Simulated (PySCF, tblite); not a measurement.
# C₈H₁₆FP: infrared bands and NMR shifts in gas and solvents, part 2 of 3

tblite 0.8.0 and PySCF 2.14.0. Atoms count from 0. Earlier steps stand in the parts before.

## (5) NMR shieldings: PBE0/pcSseg-1

What the job is given:

```
{"job": {"kind": "nmr", "xc": "PBE0", "basis": "pcSseg-1"}, "charge": 0, "multiplicity": 1}
C     -2.635334    -1.032680     0.384732
C     -1.700416     0.164823     0.529350
C     -2.470261     1.468561     0.346422
C     -0.510719     0.067587    -0.430333
C      0.371437    -1.162934    -0.257417
C      1.641941    -0.892051    -1.038847
F      2.575741    -1.885643    -0.841909
C      2.192455     0.481426    -0.628854
C      3.125850     0.405477     0.571821
P      0.662689     1.549343    -0.327228
H     -3.484590    -0.950935     1.080588
H     -2.126054    -1.985019     0.595459
H     -3.046535    -1.087784    -0.637209
H     -1.287182     0.150724     1.556217
H     -1.833792     2.353201     0.504028
H     -2.883770     1.538718    -0.673575
H     -3.311608     1.531671     1.053554
H     -0.909259     0.077706    -1.463370
H      0.627052    -1.302048     0.807680
H     -0.110612    -2.089663    -0.606361
H      1.404659    -0.882717    -2.118419
H      2.746672     0.920475    -1.474009
H      4.005869    -0.210934     0.336801
H      3.474707     1.408751     0.859453
H      2.627236    -0.037848     1.447478
H      0.752977     1.530785     1.103016
```

Level: GIAO PBE0/pcSseg-1 NMR shielding, non-relativistic, gas phase.

The program printed:

```text
coarse grid: 21320 points
cycle   1  E = -754.8699113423  dE =  9.514e-01  |g| = 5.923e-01  |ddm| = 4.424e+00
cycle   2  E = -754.8398689277  dE =  3.004e-02  |g| = 7.448e-01  |ddm| = 1.098e+00
cycle   3  E = -754.9457449867  dE = -1.059e-01  |g| = 6.817e-02  |ddm| = 6.342e-01
cycle   4  E = -754.9464246186  dE = -6.796e-04  |g| = 3.407e-02  |ddm| = 8.386e-02
cycle   5  E = -754.9466605548  dE = -2.359e-04  |g| = 6.548e-03  |ddm| = 3.559e-02
cycle   6  E = -754.9466695585  dE = -9.004e-06  |g| = 2.790e-03  |ddm| = 1.125e-02
final grid: 199152 points
cycle   7  E = -755.0162095468  dE = -6.875e-05  |g| = 1.295e-02  |ddm| = 4.920e-02
cycle   8  E = -755.0161725366  dE =  3.701e-05  |g| = 1.805e-02  |ddm| = 3.047e-02
cycle   9  E = -755.0162521705  dE = -7.963e-05  |g| = 1.399e-03  |ddm| = 1.868e-02
cycle  10  E = -755.0162525314  dE = -3.609e-07  |g| = 3.586e-04  |ddm| = 1.601e-03
cycle  11  E = -755.0162525545  dE = -2.309e-08  |g| = 8.128e-05  |ddm| = 3.621e-04
cycle  12  E = -755.0162525559  dE = -1.384e-09  |g| = 3.006e-05  |ddm| = 1.181e-04
cycle  13  E = -755.0162525561  dE = -1.914e-10  |g| = 4.072e-06  |ddm| = 2.388e-05
converged SCF energy = -755.0162525561

GIAO shielding tensors (ppm)
atom      isotropic    diamagn.    paramagn.     s11        s22        s33       span
  0 C      159.623     246.737     -87.114    145.427    149.125    184.318     38.891
  1 C      146.092     243.882     -97.790    130.073    147.592    160.611     30.538
  2 C      160.056     246.602     -86.546    145.242    151.867    183.058     37.816
  3 C      145.510     256.506    -110.996    127.810    144.022    164.698     36.888
  4 C      144.274     249.370    -105.096    118.445    146.538    167.840     49.394
  5 C       87.808     248.378    -160.570     41.641     77.844    143.940    102.300
  6 F      394.401     470.703     -76.302    370.737    387.415    425.050     54.314
  7 C      151.431     258.018    -106.587    127.504    158.708    168.083     40.579
  8 C      165.906     245.079     -79.173    145.980    166.785    184.952     38.972
  9 P      343.958     968.055    -624.097    276.742    332.849    422.284    145.542
 10 H       30.262      28.794       1.468     25.820     27.474     37.493     11.674
 11 H       29.841      30.384      -0.543     24.301     29.799     35.423     11.122
 12 H       30.662      30.130       0.533     27.369     28.324     36.294      8.925
 13 H       30.168      32.966      -2.799     27.164     29.797     33.543      6.379
 14 H       30.023      29.947       0.076     23.645     31.093     35.330     11.685
 15 H       30.634      29.856       0.778     27.417     28.286     36.198      8.781
 16 H       30.344      28.617       1.728     25.883     27.520     37.629     11.746
 17 H       30.320      35.577      -5.257     27.693     29.117     34.149      6.456
 18 H       29.684      32.771      -3.087     26.039     30.434     32.578      6.539
 19 H       29.094      32.308      -3.214     23.402     29.231     34.649     11.247
 20 H       26.592      32.454      -5.862     23.491     26.481     29.802      6.311
 21 H       29.099      32.458      -3.359     25.434     26.362     35.501     10.067
 22 H       29.634      27.878       1.756     24.157     26.964     37.781     13.623
 23 H       30.216      28.370       1.846     25.641     27.894     37.113     11.472
 24 H       30.401      30.024       0.377     25.988     30.262     34.953      8.965
 25 H       28.516      32.016      -3.500     24.151     30.112     31.284      7.132
```

It took 2 min on 1 thread of Arm Neoverse N1, shared host; peak memory 1.3 GiB.

Shifts follow as δ = σ(reference) − σ, with reference shieldings (ppm) from runs at the same level and on the same kind of geometry: 1H TMS 31.27, 13C TMS 184.4, 19F CFCl3 177.2, 31P H3PO4 310.1. The references are single molecules in the gas phase, so shifts against H2O, NH3, PH3, H3PO4 or CFCl3 are not on the usual liquid scales and can be off by tens of ppm. Atoms listed in one row are averaged.

```
        atoms                                                   environment  σ (ppm)  δ (ppm)  δ scaled to CDCl3
           C5                                            sp3 CH bonded to F     87.8     96.6               93.3
           C4                                             sp3 CH2 in a ring    144.3     40.1               38.5
           C3                                            sp3 CH bonded to P    145.5     38.9               37.3
           C1                                                        sp3 CH    146.1     38.3               36.7
           C7                                            sp3 CH bonded to P    151.4     33.0               31.5
           C0                                                 methyl carbon    159.6     24.8               23.6
           C2                                                 methyl carbon    160.1     24.4               23.1
           C8                                                 methyl carbon    165.9     18.5               17.5
          H20                             hydrogen on an sp3 CH bonded to F    26.59     4.68               4.65
          H25  hydrogen on a phosphorus bonded to 2 C, in a 5-membered ring    28.52     2.75                  –
          H19                              hydrogen on an sp3 CH2 in a ring    29.09     2.17               2.28
          H21                             hydrogen on an sp3 CH bonded to P    29.10     2.17               2.27
          H18                              hydrogen on an sp3 CH2 in a ring    29.68     1.58               1.72
H22, H23, H24                                   hydrogen on a methyl carbon    30.08     1.18               1.34
          H13                                         hydrogen on an sp3 CH    30.17     1.10               1.26
H10, H11, H12                                   hydrogen on a methyl carbon    30.26     1.01               1.18
          H17                             hydrogen on an sp3 CH bonded to P    30.32     0.95               1.11
H14, H15, H16                                   hydrogen on a methyl carbon    30.33     0.93               1.10
           F6                                     fluorine on an sp3 carbon    394.4   -217.2                  –
           P9             phosphorus bonded to 2 C, H, in a 5-membered ring    344.0    -33.8                  –
```

The scaled column applies a straight-line fit of computed shieldings to shifts measured in CDCl3, and one for carbons that bear F (root-mean-square error 0.21 ppm for H, 2.0 ppm for C).

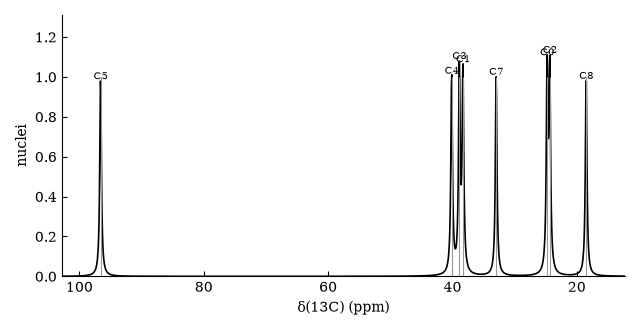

13C lines at the computed shifts, without couplings. Lines are broadened to a width of 0.31 ppm (Lorentzian).

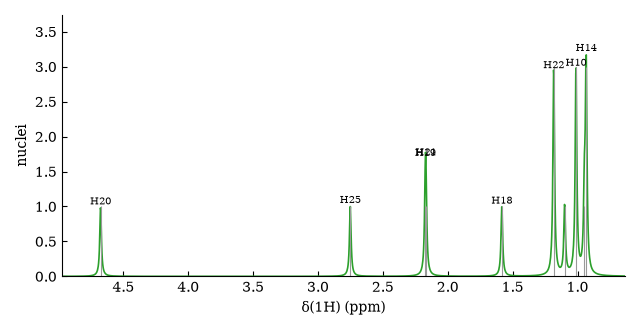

1H lines at the computed shifts, without couplings. Lines are broadened to a width of 0.01 ppm (Lorentzian).

The run also stored atomic charges by several schemes (e):

```
atoms  Mulliken    IAO  Hirshfeld  ESP fit
   C0     -0.22  -0.41      -0.11    -0.54
   C1     -0.33  -0.08      -0.02     0.49
   C2     -0.21  -0.41      -0.12    -0.53
   C3     -0.53  -0.26      -0.06    -0.20
   C4     -0.13  -0.27      -0.09    -0.08
   C5      0.27   0.18       0.06    -0.08
   F6     -0.33  -0.33      -0.11    -0.23
   C7     -0.57  -0.29      -0.07     0.65
   C8     -0.21  -0.41      -0.12    -0.67
   P9      0.35   0.28       0.10    -0.47
```

Mulliken charges:

C0 -0.22; C1 -0.33; C2 -0.21; C3 -0.53; C4 -0.13; C5 0.27; F6 -0.33; C7 -0.57; C8 -0.21; P9 0.35; H10 0.12; H11 0.12; H12 0.11; H13 0.12; H14 0.13; H15 0.11; H16 0.12; H17 0.14; H18 0.12; H19 0.14; H20 0.10; H21 0.15; H22 0.13; H23 0.13; H24 0.11; H25 0.04

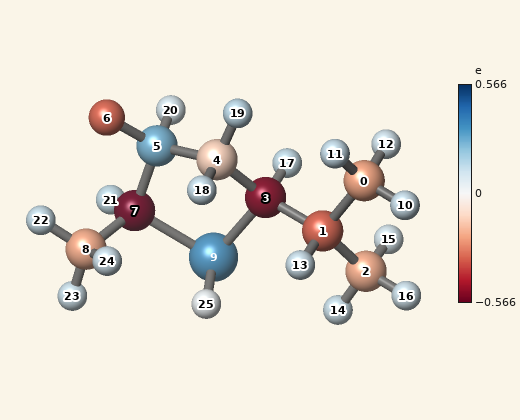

Mulliken charges, as colours on the atoms.

Mayer bond orders: C0–C1 1.03, C1–C2 1.04, C1–C3 0.97, C3–C4 0.98, C4–C5 1.01, C5–F6 0.88, C5–C7 0.98, C7–C8 1.01, C7–P9 0.93, P9–C3 0.95.

Ring of atoms C3, C4, C5, C7, P9: NICS(0) -6.4, NICS(1) -4.4, NICS(1)zz -0.6 ppm (means of both faces).

The two faces differ (NICS(1)zz -3.5 and 2.3 ppm).

## (6) NMR shieldings: B97-2/pcSseg-1

Same as in step 5 but for these lines:

```diff
@@ -1,2 +1,2 @@
-{"job": {"kind": "nmr", "xc": "PBE0", "basis": "pcSseg-1"}, "charge": 0, "multiplicity": 1}
+{"job": {"kind": "nmr", "xc": "B97-2", "basis": "pcSseg-1", "pop": false}, "charge": 0, "multiplicity": 1}
 C     -2.635334    -1.032680     0.384732
```

Level: GIAO B97-2/pcSseg-1 NMR shielding, non-relativistic, gas phase.

The program printed:

```text
coarse grid: 21320 points
cycle   1  E = -755.3631766144  dE =  8.846e-01  |g| = 6.211e-01  |ddm| = 4.433e+00
cycle   2  E = -755.3201799334  dE =  4.300e-02  |g| = 8.139e-01  |ddm| = 1.196e+00
cycle   3  E = -755.4452055262  dE = -1.250e-01  |g| = 7.386e-02  |ddm| = 7.051e-01
cycle   4  E = -755.4460831552  dE = -8.776e-04  |g| = 3.384e-02  |ddm| = 9.007e-02
cycle   5  E = -755.4463160632  dE = -2.329e-04  |g| = 7.141e-03  |ddm| = 3.680e-02
cycle   6  E = -755.4463272309  dE = -1.117e-05  |g| = 2.898e-03  |ddm| = 1.229e-02
cycle   7  E = -755.4463292116  dE = -1.981e-06  |g| = 3.720e-04  |ddm| = 3.007e-03
final grid: 199152 points
cycle   8  E = -755.4997646110  dE = -1.160e-04  |g| = 7.489e-03  |ddm| = 5.254e-02
cycle   9  E = -755.4997572346  dE =  7.376e-06  |g| = 1.020e-02  |ddm| = 1.248e-02
cycle  10  E = -755.4997720533  dE = -1.482e-05  |g| = 7.570e-04  |ddm| = 8.348e-03
cycle  11  E = -755.4997721309  dE = -7.761e-08  |g| = 3.433e-04  |ddm| = 9.278e-04
cycle  12  E = -755.4997721606  dE = -2.969e-08  |g| = 6.734e-05  |ddm| = 4.558e-04
cycle  13  E = -755.4997721615  dE = -9.472e-10  |g| = 2.238e-05  |ddm| = 1.050e-04
converged SCF energy = -755.4997721615

GIAO shielding tensors (ppm)
atom      isotropic    diamagn.    paramagn.     s11        s22        s33       span
  0 C      158.965     246.683     -87.717    145.070    148.703    183.122     38.052
  1 C      145.375     244.394     -99.019    130.084    146.498    159.544     29.460
  2 C      159.347     246.577     -87.230    144.813    151.318    181.909     37.095
  3 C      145.026     256.830    -111.804    127.589    143.893    163.596     36.007
  4 C      143.965     249.804    -105.840    118.828    146.115    166.952     48.124
  5 C       87.914     248.769    -160.855     42.390     78.334    143.018    100.628
  6 F      393.414     471.027     -77.614    371.724    385.337    423.180     51.456
  7 C      150.525     258.146    -107.621    127.363    157.631    166.581     39.218
  8 C      164.807     244.990     -80.183    145.425    165.585    183.411     37.986
  9 P      345.129     968.856    -623.727    279.511    335.094    420.783    141.272
 10 H       30.364      28.763       1.600     25.997     27.626     37.469     11.472
 11 H       29.944      30.663      -0.719     24.494     29.912     35.426     10.933
 12 H       30.753      30.271       0.482     27.518     28.444     36.296      8.777
 13 H       30.258      33.390      -3.132     27.288     29.930     33.557      6.269
 14 H       30.116      30.230      -0.114     23.843     31.191     35.313     11.470
 15 H       30.724      30.002       0.722     27.566     28.407     36.198      8.632
 16 H       30.443      28.593       1.850     26.057     27.674     37.599     11.541
 17 H       30.411      35.909      -5.498     27.810     29.257     34.166      6.356
 18 H       29.776      33.291      -3.515     26.183     30.526     32.619      6.436
 19 H       29.204      32.573      -3.369     23.595     29.359     34.657     11.062
 20 H       26.715      32.616      -5.901     23.632     26.656     29.857      6.226
 21 H       29.217      32.415      -3.198     25.638     26.536     35.477      9.839
 22 H       29.719      27.841       1.878     24.347     27.113     37.697     13.350
 23 H       30.323      28.431       1.891     25.836     28.033     37.099     11.262
 24 H       30.486      30.446       0.040     26.165     30.342     34.952      8.786
 25 H       28.660      32.557      -3.897     24.338     30.259     31.383      7.045
```

It took 1.9 min on 1 thread of Arm Neoverse N1, shared host; peak memory 1.3 GiB.

In short: δ C5 95.8, C4 39.7, C3 38.7, C1 38.3, H20 4.66, H25 2.72 ppm.

(Continued in part 3 of 3.)
